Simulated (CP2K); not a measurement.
# How bonds meet in 80SiO₂–10CaO–10Al₂O₃ (mol %) glass

An 80SiO₂–10CaO–10Al₂O₃ (mol %) glass at 2.44 g/cm³. 62 atoms were melted at 4000 K with the pair potential of Pedone and co-workers (2006) and cooled to 300 K at 60 K/ps. After that cell and atoms were relaxed with PBE in CP2K.

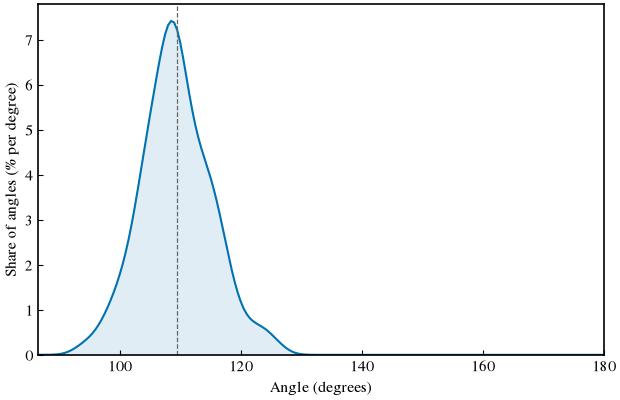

The O–Si–O angles average 109.4° with a standard deviation of 5.7°; every Si atom has four neighbours, and a regular tetrahedron has 109.5° (dashed). The curve is smoothed by 2°.

Unless a measurement is named, the values are calculated.

Cost of the run (CP2K, relaxation, PBE, CaAl2Si8O20, 62 atoms, k-mesh 1×1×1, basis DZVP-MOLOPT-SR-GTH): 14 min of wall time on 4 MPI ranks of Arm Neoverse V1, shared host.
